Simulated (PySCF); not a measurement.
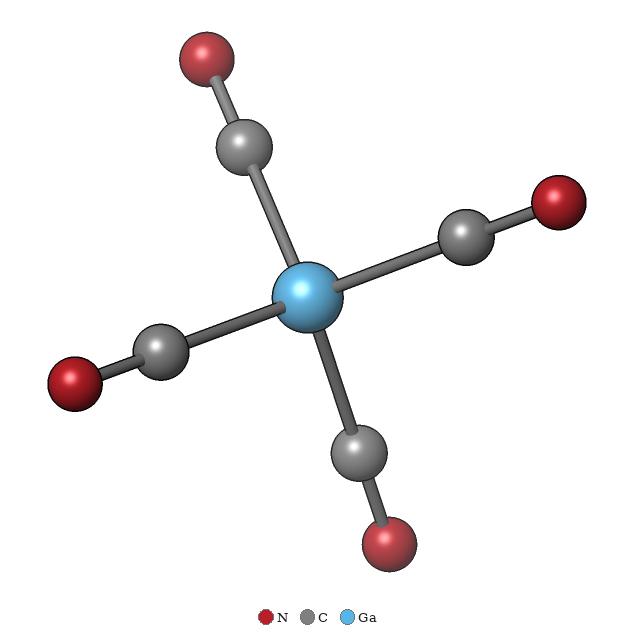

Charge −1, singlet. The computed structure is the end point of a GFN2-xTB optimisation. No frequency run is at hand to confirm it as a minimum. Method: CAM-B3LYP/def2-SVPD, gas phase (PySCF 2.14.0). Excitations: vertical, linear response.

### Give the mean static polarisability at this level.

85.0 bohr³.

### Estimate the HOMO energy (Kohn–Sham orbital).

−7.81 eV.

### Give the lowest vertical singlet excitation at this level.

7.35 eV.

The geometry is semi-empirical. Around Ga such bond lengths and angles can be off by a tenth of an ångström or more and by several degrees, and values that hang on the shape move with them.

Run time: the TDDFT CAM-B3LYP/def2-SVPD run behind this (9 atoms in its input) took 39 s (wall time) on one thread (processor not recorded).
